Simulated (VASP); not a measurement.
# Geometry relaxation of LiTi (part 1 of 2)

LiTi (2 atoms in the cell), computed with Kohn-Sham DFT of a periodic cell, BLYP, VASP PAW PBE potentials, recommended, no spin polarisation (VASP 6.6.1).

The run did not end well. It belongs to a series of runs on one base structure; here: xc = BLYP.

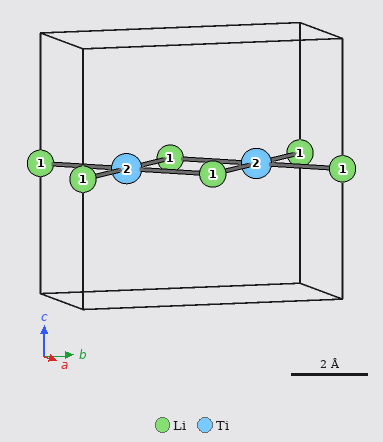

Figure 1. The input geometry (ball-and-stick view of the 1 × 2 repeat of the cell, with the vacuum cut short, seen slightly off an axis; atoms are numbered from 1 in the order of the input). Near neighbours in the crystal (not all of them lie inside the picture): Li has 4 Ti at 2.57 Å; Ti has 4 Li at 2.57 Å.

## INCAR
```
AGGAC = 1.0 ; AGGAX = 1.0
ALDAC = 0.0 ; ALDAX = 1.0
ALGO = Fast ; DIPOL = 0.5 0.5 0.294
EDIFF = 1E-6 ; EDIFFG = -0.01
ENCUT = 520 ; GGA = B5
IBRION = 2 ; IDIPOL = 3
ISIF = 2 ; ISMEAR = -1
LASPH = True ; LCHARG = False
LDIPOL = True ; LREAL = False
LWAVE = False ; NELM = 60
NSW = 60 ; PREC = Accurate
SIGMA = 0.05
```

## KPOINTS
```
k-points
0
Gamma
  7 7 1
```

## POSCAR
```
LiTi
1.0
    3.6389800000      0.0000000000      0.0000000000
    0.0000000000      3.6389800000      0.0000000000
    0.0000000000      0.0000000000     23.8000000000
Li Ti
1 1
Selective dynamics
Direct
    0.0000000000      0.0000000000      0.2941200000  F F F
    0.5000000000      0.5000000000      0.2941200000  T T T
```

Launch command:
```bash
cat potpaw_PBE.64/Li_sv/POTCAR potpaw_PBE.64/Ti_sv/POTCAR > POTCAR
mpirun -np 1 vasp_std > vasp.out
```

## OSZICAR
```
N       E                     dE             d eps       ncg     rms          rms(c)
DAV:   1     0.717910118174E+02    0.71791E+02   -0.75392E+03   300   0.952E+02
DAV:   2     0.877509625094E+01   -0.63016E+02   -0.60970E+02   272   0.237E+02
DAV:   3    -0.463352129618E+01   -0.13409E+02   -0.13130E+02   423   0.852E+01
DAV:   4    -0.616673343862E+01   -0.15332E+01   -0.15043E+01   293   0.321E+01
DAV:   5    -0.643893766416E+01   -0.27220E+00   -0.26808E+00   434   0.100E+01    0.755E+00
RMM:   6    -0.518513876125E+01    0.12538E+01   -0.11693E+01   269   0.310E+01    0.474E+00
RMM:   7    -0.470758900196E+01    0.47755E+00   -0.12444E+00   266   0.125E+01    0.192E+00
RMM:   8    -0.466482719617E+01    0.42762E-01   -0.45968E-01   288   0.571E+00    0.103E+00
RMM:   9    -0.469117397191E+01   -0.26347E-01   -0.28107E-01   295   0.401E+00    0.965E-01
RMM:  10    -0.468051186300E+01    0.10662E-01   -0.10123E-01   278   0.343E+00    0.352E-01
RMM:  11    -0.468840532079E+01   -0.78935E-02   -0.74002E-02   288   0.189E+00    0.268E-01
RMM:  12    -0.468959779169E+01   -0.11925E-02   -0.34447E-02   286   0.144E+00    0.893E-02
RMM:  13    -0.469224702661E+01   -0.26492E-02   -0.33711E-02   346   0.102E+00    0.386E-02
RMM:  14    -0.469523421498E+01   -0.29872E-02   -0.18714E-02   328   0.778E-01    0.438E-02
RMM:  15    -0.469775281746E+01   -0.25186E-02   -0.18807E-02   313   0.759E-01    0.229E-02
RMM:  16    -0.469892462727E+01   -0.11718E-02   -0.12937E-02   303   0.691E-01    0.183E-02
RMM:  17    -0.470014067530E+01   -0.12160E-02   -0.13933E-02   288   0.655E-01    0.214E-02
RMM:  18    -0.470106558797E+01   -0.92491E-03   -0.90666E-03   286   0.609E-01    0.230E-02
RMM:  19    -0.470192574687E+01   -0.86016E-03   -0.88060E-03   305   0.573E-01    0.797E-03
RMM:  20    -0.470262553957E+01   -0.69979E-03   -0.75371E-03   293   0.512E-01    0.108E-02
RMM:  21    -0.470305230199E+01   -0.42676E-03   -0.58764E-03   267   0.504E-01    0.162E-02
RMM:  22    -0.470362697554E+01   -0.57467E-03   -0.65840E-03   263   0.443E-01    0.282E-02
RMM:  23    -0.470395019788E+01   -0.32322E-03   -0.42782E-03   265   0.428E-01    0.365E-02
RMM:  24    -0.470439021985E+01   -0.44002E-03   -0.53667E-03   262   0.401E-01    0.469E-02
RMM:  25    -0.470461907315E+01   -0.22885E-03   -0.33547E-03   254   0.395E-01    0.525E-02
RMM:  26    -0.470490753808E+01   -0.28846E-03   -0.38119E-03   262   0.397E-01    0.579E-02
RMM:  27    -0.470523856184E+01   -0.33102E-03   -0.42011E-03   263   0.425E-01    0.624E-02
RMM:  28    -0.470542619157E+01   -0.18763E-03   -0.31215E-03   262   0.374E-01    0.673E-02
RMM:  29    -0.470557753057E+01   -0.15134E-03   -0.29858E-03   258   0.348E-01    0.733E-02
RMM:  30    -0.470554979281E+01    0.27738E-04   -0.32434E-03   262   0.426E-01    0.729E-02
RMM:  31    -0.470574465513E+01   -0.19486E-03   -0.33123E-03   264   0.357E-01    0.760E-02
RMM:  32    -0.470576898147E+01   -0.24326E-04   -0.20759E-03   258   0.330E-01    0.795E-02
RMM:  33    -0.470592239287E+01   -0.15341E-03   -0.22871E-03   239   0.301E-01    0.849E-02
RMM:  34    -0.470592730812E+01   -0.49152E-05   -0.17185E-03   241   0.308E-01    0.892E-02
RMM:  35    -0.470612388295E+01   -0.19657E-03   -0.21786E-03   253   0.316E-01    0.942E-02
RMM:  36    -0.470632704712E+01   -0.20316E-03   -0.16238E-03   226   0.278E-01    0.984E-02
RMM:  37    -0.470619955703E+01    0.12749E-03   -0.15121E-03   229   0.271E-01    0.102E-01
RMM:  38    -0.470639312051E+01   -0.19356E-03   -0.13059E-03   224   0.258E-01    0.104E-01
RMM:  39    -0.470629622187E+01    0.96899E-04   -0.12458E-03   221   0.268E-01    0.108E-01
RMM:  40    -0.470634755616E+01   -0.51334E-04   -0.11966E-03   215   0.253E-01    0.111E-01
RMM:  41    -0.470630822542E+01    0.39331E-04   -0.12987E-03   215   0.229E-01    0.114E-01
RMM:  42    -0.470648091409E+01   -0.17269E-03   -0.10103E-03   224   0.239E-01    0.116E-01
RMM:  43    -0.470663999508E+01   -0.15908E-03   -0.12030E-03   211   0.263E-01    0.119E-01
RMM:  44    -0.470667596290E+01   -0.35968E-04   -0.11140E-03   215   0.283E-01    0.121E-01
RMM:  45    -0.470662913279E+01    0.46830E-04   -0.94709E-04   208   0.271E-01    0.122E-01
RMM:  46    -0.470683905773E+01   -0.20992E-03   -0.13720E-03   203   0.211E-01    0.126E-01
RMM:  47    -0.470664349572E+01    0.19556E-03   -0.84347E-04   208   0.239E-01    0.129E-01
RMM:  48    -0.470671441517E+01   -0.70919E-04   -0.98264E-04   205   0.216E-01    0.132E-01
RMM:  49    -0.470699029284E+01   -0.27588E-03   -0.64468E-04   210   0.208E-01    0.133E-01
RMM:  50    -0.470700274932E+01   -0.12456E-04   -0.71084E-04   204   0.208E-01    0.135E-01
RMM:  51    -0.470682766681E+01    0.17508E-03   -0.71838E-04   202   0.191E-01    0.137E-01
RMM:  52    -0.470670013240E+01    0.12753E-03   -0.59765E-04   204   0.204E-01    0.139E-01
RMM:  53    -0.470669289112E+01    0.72413E-05   -0.59030E-04   191   0.190E-01    0.141E-01
RMM:  54    -0.470700765238E+01   -0.31476E-03   -0.56134E-04   205   0.221E-01    0.142E-01
RMM:  55    -0.470713392518E+01   -0.12627E-03   -0.68925E-04   198   0.197E-01    0.143E-01
RMM:  56    -0.470685865873E+01    0.27527E-03   -0.55164E-04   228   0.235E-01    0.145E-01
RMM:  57    -0.470676096154E+01    0.97697E-04   -0.64072E-04   191   0.196E-01    0.147E-01
RMM:  58    -0.470690508263E+01   -0.14412E-03   -0.41125E-04   205   0.175E-01    0.148E-01
RMM:  59    -0.470700788562E+01   -0.10280E-03   -0.52426E-04   215   0.199E-01    0.149E-01
RMM:  60    -0.470694026284E+01    0.67623E-04   -0.48798E-04   214   0.218E-01
   1 F= -.47069403E+01 E0= -.46780501E+01  d E =-.470694E+01
```

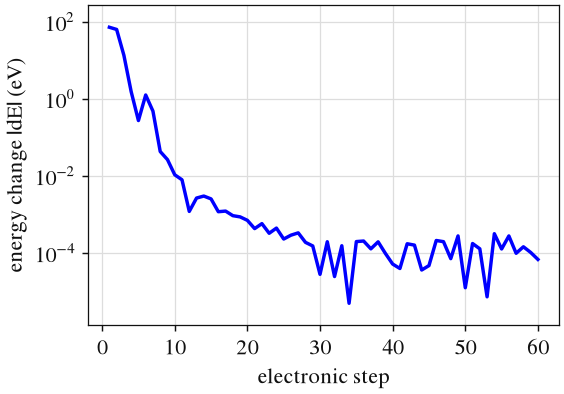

Figure 2. Convergence of the self-consistent field: energy change |dE| against the electronic step. It takes 60 electronic steps. The density is held fixed in the first few steps, and dE rises again when its update begins.

## Parts of OUTCAR
```
EDIFF = 1E-6
   EDIFFG = -0.01
   ENCUT = 520
   GGA = B5
   IBRION = 2
   ISIF = 2
   ISMEAR = -1
   LASPH = True
   LREAL = False
   NELM = 60
   NSW = 60
   PREC = Accurate

 ion  position               nearest neighbor table
   1  0.000  0.000  0.294-   2 2.57   2 2.57   2 2.57   2 2.57
   2  0.500  0.500  0.294-   1 2.57   1 2.57   1 2.57   1 2.57

  LATTYP: Found a simple tetragonal cell.
 ALAT       =     3.6389800000
 C/A-ratio  =     6.5402942583

  Lattice vectors:

 A1 = (   3.6389800000,   0.0000000000,   0.0000000000)
 A2 = (   0.0000000000,   3.6389800000,   0.0000000000)
 A3 = (   0.0000000000,   0.0000000000,  23.8000000000)

Analysis of symmetry for initial positions (statically):
=====================================================================
 Subroutine PRICEL returns:
 Original cell was already a primitive cell.

 Routine SETGRP: Setting up the symmetry group for a
 simple tetragonal supercell.

 Subroutine GETGRP returns: Found 16 space group operations
 (whereof  8 operations were pure point group operations)
 out of a pool of 16 trial point group operations.

The static configuration has the point symmetry C_4v.
 The point group associated with its full space group is D_4h.

Analysis of symmetry for dynamics (positions and initial velocities):
=====================================================================
 Subroutine PRICEL returns:
 Original cell was already a primitive cell.

 Routine SETGRP: Setting up the symmetry group for a
 simple tetragonal supercell.

 Subroutine GETGRP returns: Found 16 space group operations
 (whereof  8 operations were pure point group operations)
 out of a pool of 16 trial point group operations.

The dynamic configuration has the point symmetry C_4v.
 The point group associated with its full space group is D_4h.

Analysis of constrained symmetry for selective dynamics:
=====================================================================
 Subroutine PRICEL returns:
 Original cell was already a primitive cell.

 Routine SETGRP: Setting up the symmetry group for a
 simple tetragonal supercell.

 Subroutine GETGRP returns: Found 16 space group operations
 (whereof  8 operations were pure point group operations)
 out of a pool of 16 trial point group operations.

The constrained configuration has the point symmetry C_4v.
 The point group associated with its full space group is D_4h.

 Subroutine INISYM returns: Found 16 space group operations
 (whereof  8 operations are pure point group operations),
 and found     1 'primitive' translations

----------------------------------------------------------------------------------------

                                     Primitive cell

  volume of cell :     315.1638

  direct lattice vectors                    reciprocal lattice vectors
     3.638980000  0.000000000  0.000000000     0.274802280  0.000000000  0.000000000
     0.000000000  3.638980000  0.000000000     0.000000000  0.274802280  0.000000000
     0.000000000  0.000000000 23.800000000     0.000000000  0.000000000  0.042016807

  length of vectors
     3.638980000  3.638980000 23.800000000     0.274802280  0.274802280  0.042016807

  position of ions in fractional coordinates (direct lattice)
     0.000000000  0.000000000  0.294120000
     0.500000000  0.500000000  0.294120000

  ion indices of the primitive-cell ions
   primitive index   ion index
                 1           1
                 2           2

----------------------------------------------------------------------------------------

 KPOINTS: k-points

Automatic generation of k-mesh.
 Grid dimensions read from file:
 generate k-points for:    7    7    1

 Generating k-lattice:

  Cartesian coordinates                     Fractional coordinates (reciprocal lattice)
     0.039257469  0.000000000  0.000000000     0.142857143  0.000000000  0.000000000
     0.000000000  0.039257469  0.000000000     0.000000000  0.142857143  0.000000000
     0.000000000  0.000000000  0.042016807     0.000000000  0.000000000  1.000000000

  Length of vectors
     0.039257469  0.039257469  0.042016807

  Shift w.r.t. Gamma in fractional coordinates (k-lattice)
     0.000000000  0.000000000  0.000000000

 Subroutine IBZKPT returns following result:
 ===========================================

 Found     10 irreducible k-points:
```

Cost: the BLYP relaxation behind this (2 atoms in its input) lasted 3.2 min of wall time on one MPI rank of Intel Xeon Platinum 8559C (Emerald Rapids). The host was shared, so the time is rough.
